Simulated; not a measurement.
# I(V) of Ni(111) / 5.5 Å vacuum / Ni(111), part 3 of 3

How does Ni(111) / 5.5 Å vacuum / Ni(111) conduct as the bias rises, and where does the voltage fall?

unnamed code; plane-wave DFT, PBE, PAW files, collinear spin; density and current solved under bias between two reservoirs (Landauer), atoms on ideal sites.

So far. Step 2 (Parallel moments): The biased cycles converged, and the potential of a lead differs from one period to the next by at most 21 meV, within some hundredths of an eV as wanted.

### 3. Antiparallel moments (continued)

Curves for up to five of the biases; the window between the two Fermi levels is ±V/2. The transmission per spin, zone mean, spin down by energy, zero at the mean Fermi level; read off at these points:

| energy (eV) | 0 V | 0.2 V | 0.5 V | 1 V |
| --- | --- | --- | --- | --- |
| -0.60 | - | - | - | 0.0130 |
| -0.43 | - | - | 0.0262 | 0.0184 |
| -0.40 | - | - | 0.0223 | 0.0266 |
| -0.29 | - | 0.0189 | 0.0130 | 0.0156 |
| -0.20 | 0.0110 | 0.0131 | 0.0190 | 0.0238 |
| 0.00 | 0.0115 | 0.0119 | 0.0123 | 0.0148 |
| 0.11 | 0.0127 | 0.0113 | 0.0119 | 0.0144 |
| 0.20 | 0.0105 | 0.0123 | 0.0132 | 0.0134 |
| 0.40 | - | - | 0.0134 | 0.0134 |
| 0.60 | - | - | - | 0.0164 |

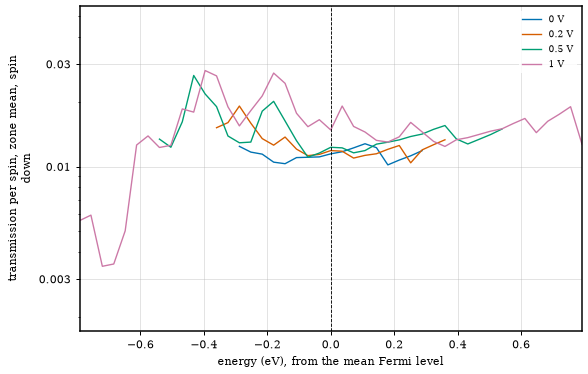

Transmission per spin, zone mean, spin down, plotted against energy.

The open channels of the leads at 0 V, zone mean by energy, zero at the Fermi level:

| energy (eV) | channels left up | channels_left down | channels right up | channels_right down |
| --- | --- | --- | --- | --- |
| -0.288 | 0.536 | 1.57 | 1.57 | 0.536 |
| -0.252 | 0.557 | 1.58 | 1.58 | 0.557 |
| -0.216 | 0.578 | 1.45 | 1.45 | 0.578 |
| -0.180 | 0.578 | 1.49 | 1.49 | 0.578 |
| -0.144 | 0.578 | 1.56 | 1.56 | 0.578 |
| -0.108 | 0.599 | 1.70 | 1.70 | 0.599 |
| -0.072 | 0.599 | 1.65 | 1.65 | 0.599 |
| -0.036 | 0.620 | 1.71 | 1.71 | 0.620 |
| 0.000 | 0.630 | 1.78 | 1.78 | 0.630 |
| 0.036 | 0.651 | 1.71 | 1.71 | 0.651 |
| 0.072 | 0.651 | 1.80 | 1.80 | 0.651 |
| 0.108 | 0.651 | 1.96 | 1.96 | 0.651 |
| 0.144 | 0.651 | 1.93 | 1.93 | 0.651 |
| 0.180 | 0.641 | 1.58 | 1.58 | 0.641 |
| 0.216 | 0.661 | 1.30 | 1.30 | 0.661 |
| 0.252 | 0.661 | 1.09 | 1.09 | 0.661 |
| 0.288 | 0.661 | 1.09 | 1.09 | 0.661 |

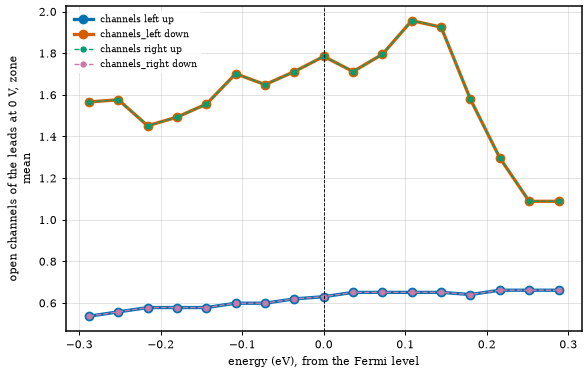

Open channels of the leads at 0 V, zone mean against energy.

The Hartree potential energy less that at 0 V, planar mean by z:

| z (Å) | 0.2 V (eV) | 0.5 V (eV) | 1 V (eV) |
| --- | --- | --- | --- |
| 5 | 0.0910 | 0.227 | 0.454 |
| 10 | 0.0998 | 0.250 | 0.498 |
| 15 | 0.0998 | 0.249 | 0.498 |
| 20 | 0.0991 | 0.248 | 0.494 |
| 25 | 0.0994 | 0.249 | 0.496 |
| 30 | 0.0987 | 0.253 | 0.504 |
| 35 | -0.101 | -0.252 | -0.505 |
| 40 | -0.0991 | -0.249 | -0.497 |
| 45 | -0.100 | -0.250 | -0.502 |
| 50 | -0.0999 | -0.250 | -0.500 |
| 55 | -0.100 | -0.250 | -0.501 |
| 60 | -0.0785 | -0.197 | -0.396 |

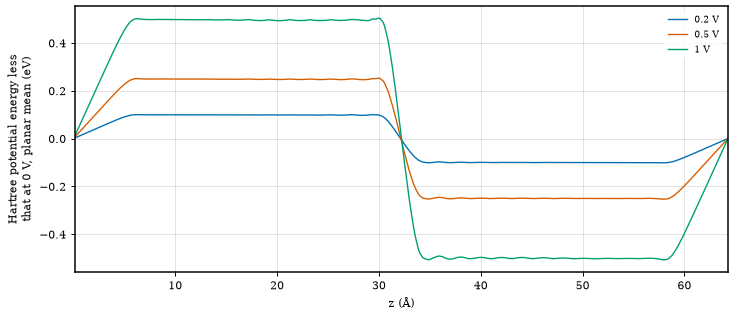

Hartree potential energy less that at 0 V, planar mean against z.

The conductance at 0 V is 1.7e13 S/m², 13 % under the 1.9e13 S/m² of the last finished run.

### 4. Magnetoresistance at zero bias

This step: plane-wave DFT, PBE, PAW files, collinear spin; density and current solved under bias between two reservoirs (Landauer), atoms on ideal sites; (parallel - antiparallel) / antiparallel.

Numbers from this step:

```yaml
parallel: 1.89e13
antiparallel: 1.66e13
tunnel_magnetoresistance: 14.40 %
```

The parallel state passes 1.14 times what the antiparallel one does.

### 5. Magnetoresistance at 0.2 V

This step gave:

```yaml
parallel: 1.94e-7
antiparallel: 1.75e-7
tunnel_magnetoresistance: 11.09 %
```

The parallel state passes 1.11 times what the antiparallel one does.

### 6. Magnetoresistance at 0.5 V

Numbers from this step:

| Quantity | Value |
| --- | --- |
| parallel | 4.95e-7 |
| antiparallel | 4.76e-7 |
| tunnel magnetoresistance | 4.119 % |

The parallel state passes 1.04 times what the antiparallel one does.

### 7. Magnetoresistance at 1 V

Numbers from this step:

* parallel: 1.07e-6
* antiparallel: 1.09e-6
* tunnel magnetoresistance: -2.168 %

The parallel state passes 0.978 times what the antiparallel one does.

### 8. Outcome

| Item | Value |
| --- | --- |
| conductance at 0 V, parallel moments | 1.9e13 S/m² |
| current density at 0.2 V, parallel moments | 3.60e12 A/m² |
| current density at 0.5 V, parallel moments | 9.21e12 A/m² |
| current density at 1 V, parallel moments | 1.99e13 A/m² |
| voltage drop at 1 V, parallel moments | 0.994 V |
| tunnel magnetoresistance (at zero bias) | 14.4 % |
| tunnel magnetoresistance (of the current at 0.2 V) | 11.1 % |
| tunnel magnetoresistance (of the current at 0.5 V) | 4.12 % |
| tunnel magnetoresistance (of the current at 1 V) | -2.17 % |

What this shows: With parallel moments the junction passes 2.0e13 A/m² at 1 V and has a conductance of 1.9e13 S/m² at 0 V; the magnetoresistance at zero bias is 14 %. With 0.013 G0 per surface cell the junction is in the tunnelling regime. 99.4 % of the bias falls between the cuts in the two leads at 1 V, the rest at the reservoirs. I/V changes by a factor of 1.1 from 0.2 to 1 V: the curve is close to ohmic. On every other k-point the current of the parallel run differs by up to 12 % (at 0.2 V), so the mesh isn't converged. On every other k-point the current of the antiparallel run differs by up to 10 % (at 0.5 V), so the mesh isn't converged. The magnetoresistance goes from 14 % at zero bias to -2.2 % at the largest bias, changing sign. The currents move by up to 12 % on the half mesh, as much as that, so neither its size nor its sign is settled. Spin flips, magnons and disorder, which lower it in experiments, are absent. One magnetic start was tried for each arrangement, and the two spins conduct in parallel without mixing.

Wall times in the study that this comes from, which may hold more runs than are used here (SCF and current under bias, PBE, spin-polarised, Ni, 24 atoms, k-mesh 9×9×1, cutoff 420 eV): 2 runs, 50 to 51 min each, on 4 threads of Arm Neoverse V1, shared host.

[Logs are printed without paths, hosts, clocks, repeated set-up lines and the standing remarks that a program may print on its own settings, such as how far it seeks lower states.]

[Hosts, paths, dates, database ids (printed as entryN), source tags and the programs' standing remarks are cut or masked in the printed files.]
